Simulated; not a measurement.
Single-point calculation, with input and output: GdB$_{2}$

System: GdB$_{2}$ (P6/mmm, 3 atoms in the cell).
Method: DFT PBE+U, scalar-relativistic, plane waves, PAW, Ueff = 6 eV on Gd f, spin-polarised.

The structure was built on a prototype by a generator; it need not be a known phase. It belongs to a series of runs on one base structure; here: bulk in the cell of the (1 0 1) plane. Figures and captions count atoms from 1; the log counts them from 0 in places.

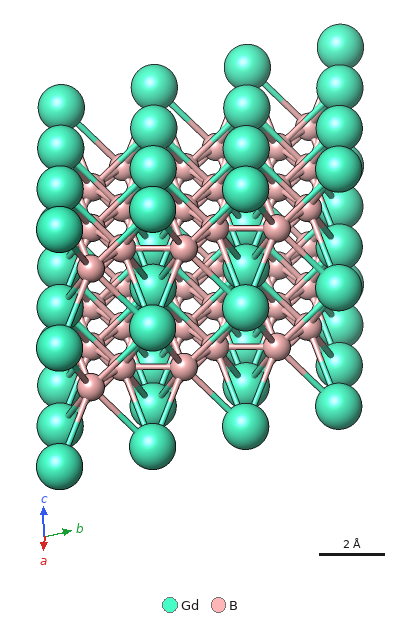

Fig. 1: The structure (ball-and-stick view of the cell of the calculation, set on other vectors, repeated 3 × 3 × 2, seen at an oblique angle).

Summary:

| quantity | value |
| --- | --- |
| outcome | converged |
| space group (tolerance 0.01 Å) | P6/mmm (191) |
| electrons treated | 24 |
| free energy | −9645.2981 eV |
| Fermi energy | 14.149 eV |
| gap on the k-point mesh | none (metallic) |
| net moment of the cell | 7.35 μB |
| integrated absolute moment | 7.43 μB |
| pressure | 0.04 GPa |
| largest force (length of the vector) | 0.011 eV/Å |
| hardware | 4 threads of Arm Neoverse V1, 24 GiB of memory available, shared host |
| wall time | 9.7 s (CPU time 37 s) |
| peak memory | 0.8 GiB |

Notes:

The electronic state found may not be the lowest one. The program warns: the k-point mesh lowers the symmetry that the run can use. DFT+U on an f shell has many self-consistent states, and spin–orbit coupling is left out here.

Input:
```yaml
crystal:
  lattice:
    - [3.3085613564, 0.0, 0.0]
    - [-1.6542806782, 4.8867882901, 0.0]
    - [1.6542806782, 1.6800264713, 2.3210869744]
  atoms:
    - { symbol: Gd, position: [0.0, 0.0, 0.0], spin: 7.78 }
    - { symbol: B, position: [0.8333333333, 0.5, 0.8333333333] }
    - { symbol: B, position: [0.1666666667, 0.5, 0.1666666667] }
basis:
  ecutwfc: 420
kpoints:
  mp_grid: { grid: [9, 6, 11] }
hamiltonian:
  xc: pbe
  hubbard: { sites: [{ species: Gd, l: f, u_eff: 6.0 }] }
scf:
  occupations: { method: gaussian, width: 0.1 }
  lower_state_search: "off"
output:
  forces: true
  stress: true
  eigenvalues: true
  hubbard: { sites: [{ species: Gd, l: f }] }
  populations: true
magnetization:
  spin_polarized: true
checkpoint:
  read: start.run
  write: ck
  compress: false
  write_wavefunctions: false
  write_every: 100000
```

Launch command:
```bash
dft run input.yaml --threads 4 --pin off --max-ram 10240MiB --backend cpu --events-out ev --progress --plain --runs-dir out
```

Log:
```
Warning: crystal.symmetry: narrowed to the stabiliser of the k-point mesh — unitary ops 24 → 2; excluded 22 operations that carry a point of the 9×6×11 mesh (shift [0, 0, 0]) off the mesh (the run samples exactly the mesh kpoints.mp_grid names, as under crystal.symmetry.detect: false, and its converged state has the mesh's symmetry, not the crystal's; ε∞, the Born charges and the force constants of a linear response (`dielectric:` by the response, `phonons.method: dfpt`) are averaged over those of the crystal's operations that the state keeps within a tolerance, where `mesh_tensors`, `unaveraged_element` or `gamma_mean_max_change_ev_ang2` stands beside them; a row that `dielectric.field_direction` solves alone is averaged likewise, with nothing beside; a Γ-centred mesh of equal divisions is mapped onto itself by every operation and keeps the whole group, as does a half-shifted one under kpoints.further_shifts: images)
Gd: projections on atomic orbitals take those of the free atom [Kr 4d10] 4f7 5s2 5p6 5d1 6s2, of charge +0.00 (hamiltonian.pseudopotentials.projection_atoms); the dataset's partial waves leave at most 2.5e-4 of an orbital's norm unspanned inside its sphere
B: projections on atomic orbitals take those of the free atom [He] 2s2 2p1, of charge +0.00 (hamiltonian.pseudopotentials.projection_atoms); the dataset's partial waves leave at most 3.0e-9 of an orbital's norm unspanned inside its sphere
Engine: dft, aarch64-unknown-linux-gnu
Pseudopotentials: kind: paw
Pseudopotential: Gd, paw, valence charge 18, recommended cutoff 420 eV (normal), Gd.paw
Pseudopotential: B, paw, valence charge 3, recommended cutoff 420 eV (normal), B.paw
Functional definition: PBE
  parameter kappa = 0.804
  parameter beta = 0.06672455060314922
  exchange = pbe_x(kappa = kappa, mu = beta*pi^2/3)
  correlation = pbe_c(beta = beta)
Crystal: 3 atoms, lattice volume = 37.528 Å³
Basis set: ecut = 420 eV, 745 PW (Γ), exchange–correlation on 48×72×48 points (8 copies of the dense FFT grid, shifted against one another)
Bands: 20, of which v1, the nominal top of the filled ones, is band 12 counted from 1 (11 counted from 0)
Symmetry: 2 space group operations
k-points: 298 of 594
Non-local potential: Gd, projectors of the file, l = 0: 3, l = 1: 2, l = 2: 2, l = 3: 3
Non-local potential: B, projectors of the file, l = 0: 2, l = 1: 2, l = 2: 1
PAW form: soft (Blöchl's): semilocal exchange-correlation on the pseudo side does not see the compensation charge
PAW one-centre angular grid: Gd, 590 points (default); XC on 64 Gauss nodes
PAW one-centre angular grid: B, 110 points (default); XC on 64 Gauss nodes
Initial density: read from a saved state, or passed on in memory by an earlier SCF of this step, an earlier step, the calling program or the single point that the run made first
Stability of the state it starts from, as read at its close in the collinear treatment: not read negative (Ritz values of 1 − χ₀K, real part plus size of imaginary part, from 0.86 to 1.0, by its mixing steps under the symmetry group of the SCF that read it); its run was given moments
Starting moments: Σ|m| = 7.78 μB on 1 of 3 sites; this step starts from the density that it was given
Initial wavefunctions: pseudopotential atomic-orbital guess
Functional: x = pbe(κ = 0.804, μ = 0.2195149727645171), c = pbe(β = 0.06672455060314922)
iter 1 solved again at ethr=1.96e-6 eV; its pass at ethr=3.10e-3 eV (dr2=4.70e-4 eV) is discarded
SCF iter   1: F=—  HF=-9645.297492 eV  |F-HF|=—  |Δ(HF+E_count)|=         —  Δρ=9.32e-4 (↑9.32e-4 ↓7.49e-4)  dr2=4.58e-4  dr2_m=1.60e-4  M=7.340 μB ∫|m|=7.411 μB  β_m=0.30  ethr=1.96e-6  ⟨swp⟩=2.1  Hψ=76125  notcnv=0
preconditioner: auto → none  [metal: Δε(μ)=0.005 eV  Ē_g=14.000 eV  σ=0.100 eV  W_gap=0.03  n_scr=8 (ndim 8)  ℏωp=28.4 eV  f_vac=0.000  D(μ)=1.25/eV (n_scr^D=8)]
SCF iter   2: F=—  HF=-9645.297657 eV  |F-HF|=—  |Δ(HF+E_count)|=   1.65e-4  Δρ=7.02e-4 (↑7.02e-4 ↓5.27e-4)  dr2=9.09e-5  dr2_m=1.02e-4  M=7.343 μB ∫|m|=7.414 μB  β_m=0.43  ethr=1.91e-6  ⟨swp⟩=2.3  Hψ=14794  notcnv=0
SCF iter   3: F=—  HF=-9645.297938 eV  |F-HF|=—  |Δ(HF+E_count)|=   2.81e-4  Δρ=3.68e-4 (↑3.68e-4 ↓3.18e-4)  dr2=2.12e-5  dr2_m=3.50e-5  M=7.346 μB ∫|m|=7.418 μB  β_m=0.51  ethr=3.79e-7  ⟨swp⟩=2.0  Hψ=18449  notcnv=0
SCF iter   4: F=—  HF=-9645.298080 eV  |F-HF|=—  |Δ(HF+E_count)|=   1.42e-4  Δρ=1.18e-4 (↑1.12e-4 ↓1.18e-4)  dr2=7.92e-7  dr2_m=4.40e-6  M=7.350 μB ∫|m|=7.422 μB  β_m=0.57  ethr=8.83e-8  ⟨swp⟩=2.1  Hψ=19271  notcnv=0
SCF iter   5: F=—  HF=-9645.298099 eV  |F-HF|=—  |Δ(HF+E_count)|=   1.96e-5  Δρ=5.07e-5 (↑5.07e-5 ↓5.01e-5)  dr2=2.15e-7  dr2_m=7.93e-7  M=7.352 μB ∫|m|=7.424 μB  β_m=0.71  ethr=4.17e-10  ⟨swp⟩=8.2  Hψ=67670  notcnv=0
SCF iter   6: F=-9645.298104 eV  HF=-9645.298103 eV  |F-HF|=1.81e-7  |Δ(HF+E_count)|=   4.16e-6  Δρ=1.43e-5 (↑1.39e-5 ↓1.43e-5)  dr2=1.38e-8  dr2_m=6.32e-8  M=7.353 μB ∫|m|=7.426 μB  ethr=4.17e-10  ⟨swp⟩=7.2  Hψ=60419  notcnv=0
SCF 1 converged in 6 iterations: F = -9645.298104 eV  dr2 = 1.38e-8
  greatest PAW one-centre occupation: 0.999 electrons in one spin orbital (limit 2), on the Gd atom at site 0 (counted from 0), in its partial waves of l = 0
```

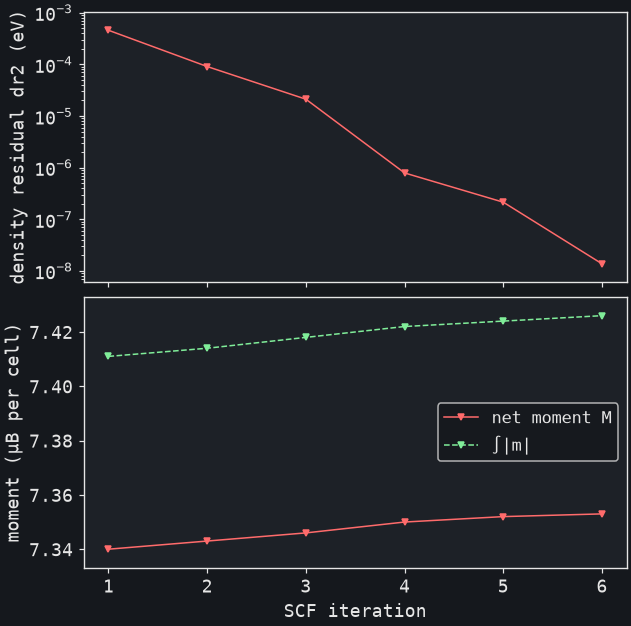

Fig. 2: Convergence of the self-consistent field: density residual dr2 and magnetic moment against the SCF iteration. The residual falls at every step. The net moment stays at 7.4 μB per cell.

```
SCF converged after 6 iterations
Magnetization: 7.3526 μB (15.6763 up, 8.3237 down)
Absolute magnetization: 7.4260 μB (∫|ρ↑−ρ↓|, with the PAW one-centre terms)
Spin contamination: 0.0189 ħ² per cell (⟨S²⟩ above its minimum at these occupations)
Per-site moments (μB) at R_I (Å): [(7.076318830541697, 1.1346787800278335), (-0.011397944141942545, 0.7879570007758335), (-0.011397944141942735, 0.7879570007758335)]
Free energy (F): -9645.298104 eV
Harris-Foulkes:  -9645.298103 eV  (|F-HF|=1.81e-7)
Internal energy: -9645.291809 eV  (E = F + TS)
E sigma→0 (E₀):  -9645.294956 eV
Entropy (-TS):   -0.006295 eV (-2.098 meV/atom)
Fermi energy:    14.148839 eV
--- Per-component energies (eV) ---
  E_band       = 51.673825
  E_kinetic    = 504.028129
  E_local      = -1929.789630  (includes V_loc(G=0)·N_el)
  E_nonlocal   = 304.877193
  E_hartree    = 815.834348
  E_xc         = -300.553808
  E_vxc        = -333.247691  (∫ρ·V_xc dr)
  E_hubbard    = 0.110219  (on-site DFT+U / exact-exchange correction)
  E_vhub       = -20.818065  (the Hubbard potential's part of the band-sum identity)
  E_paw        = -6603.244972  (= ΣΔE_a)
  E_vpaw       = -105.043145  (= ΣTr[D̂ρ^β])
  E_aug_tail   = -0.000005  (compensation charges beyond the density's cutoff)
  E_ewald      = -2436.553283
  E_smearing   = -0.006295  (= −TS)
  E_closure    = -0.000000  (closes the sum)
  Σ components = -9645.298104   (vs F -9645.298104, Δ=0.00e0)
--- Forces (eV/Å), atoms counted from 1 ---
  atom   1  Gd     0.00000000     0.00000000     0.00000000
  atom   2  B     -0.00972958    -0.00382295    -0.00167373
  atom   3  B      0.00972958     0.00382295     0.00167373
  max |Σ_I F_I| component: 0.00e0 eV/Å
--- Stress (GPa, compression-positive) ---
        0.003684      -0.020790      -0.007639
       -0.020790       0.043880       0.045066
       -0.007639       0.045065       0.085076
  P = ⅓ Tr σ = 0.0442 GPa (0.442 kbar)
--- Band table (eV; the first three rows and the last of 596) ---
  k-point 0 ↑: bands = ["-29.9423", "-7.4235", "-6.8373", "-6.8369", "3.4942", "7.2741", "7.3878", "7.4581", "7.4585", "7.5030", "7.5032", "7.5986", "12.8204", "13.0861", "13.4036", "13.4056", "19.0014", "19.0039", "19.5994", "19.7317"]
  k-point 1 ↑: bands = ["-29.9317", "-7.4297", "-6.9475", "-6.8594", "3.7604", "7.2890", "7.3928", "7.4508", "7.4621", "7.4938", "7.5020", "7.5805", "12.1483", "12.9603", "13.4536", "13.7936", "18.0272", "18.3812", "19.5392", "19.6180"]
  k-point 2 ↑: bands = ["-29.9033", "-7.4403", "-7.2281", "-6.9177", "4.4488", "7.3308", "7.4014", "7.4320", "7.4722", "7.4793", "7.4991", "7.5393", "11.3525", "12.1244", "13.3298", "14.3720", "16.8118", "17.8509", "19.9584", "19.9590"]
  k-point 297 ↓: bands = ["-26.6656", "-5.8551", "-5.1204", "-4.8371", "6.4232", "8.5995", "11.5937", "12.8514", "14.0508", "17.5723", "18.5615", "18.5761", "18.7701", "18.8012", "18.8488", "18.8745", "19.4962", "21.3706", "21.6918", "22.2497"]
Occupation matrices written to [file]
--- Löwdin populations: 3 sites ---
  site symbol       q [e]    m [muB]
     0     Gd     17.4146     7.3520
     1      B      3.2819     0.0007
     2      B      3.2819     0.0007
  spilling = 0.000901 (of n_electrons = 24.000000)
--- Occupation matrices: 1 shell (run DFT+U table (all-electron-ortho-atomic); ε = 7.81e-4) ---
  Gd0 f_4F: site group D6h (6/mmm)
  Gd0 f_4F up     Tr n = 6.9880  λ = 0.998 0.998 0.998 0.998 0.998 0.999 0.999  [7× z3 0.14 E1u(0.29)]
  Gd0 f_4F dn     Tr n = 0.0248  λ = 0.001 0.002 0.003 0.004 0.004 0.005 0.005  [2× z(x2-y2) 0.22 B1u(0.50) | 3× yz2 0.28 E1u(0.67) | 2× xz2 0.28 E2u(1.00)]
  Tr n, λ and their labels are of the run-group-symmetrised matrices; stabiliser: 24 of 48 elements of G0×{1,Θ} (closed), max defect 1.6e-4 at τ = 1.7e-4
```

File populations.tsv:
```
# site	symbol	l	j	q_up	q_dn
# orbitals = lowdin
# n_electrons = 24.000000
# spilling = 0.000901
# projection_atom_Gd: [Kr 4d10] 4f7 5s2 5p6 5d1 6s2
# projection_atom_B: [He] 2s2 2p1
0	Gd	0_5S	-	0.967305	0.970132
0	Gd	0_6S	-	0.165360	0.140106
0	Gd	1_5P	-	2.984290	2.966295
0	Gd	2_5D	-	1.273900	0.922419
0	Gd	3_4F	-	6.992468	0.032327
1	B	0_2S	-	0.384468	0.394324
1	B	1_2P	-	1.256832	1.246258
2	B	0_2S	-	0.384468	0.394324
2	B	1_2P	-	1.256832	1.246258
```

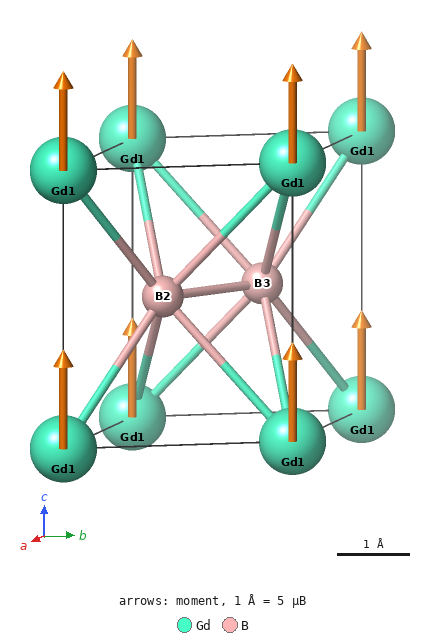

Fig. 3: Magnetic moments of the sites as orange arrows (ball-and-stick view of the cell of the calculation, set on other vectors, seen slightly off an axis; atoms are numbered from 1 in the order of the input); small moments hardly show. The run is collinear, so the axis drawn is arbitrary. Site moments: Gd1 (7.08 μB). They are counted near the atoms and needn't add up to the moment of the cell.

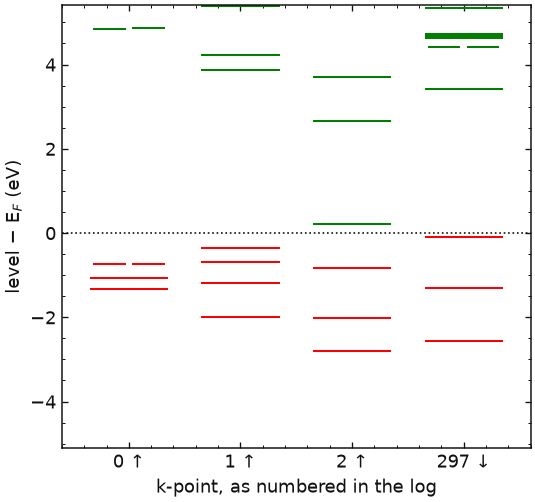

Fig. 4: Kohn–Sham levels near the Fermi level (dotted) at the few k-points that the log prints; levels within 0.02 eV of each other stand side by side. The system is metallic on the full mesh.
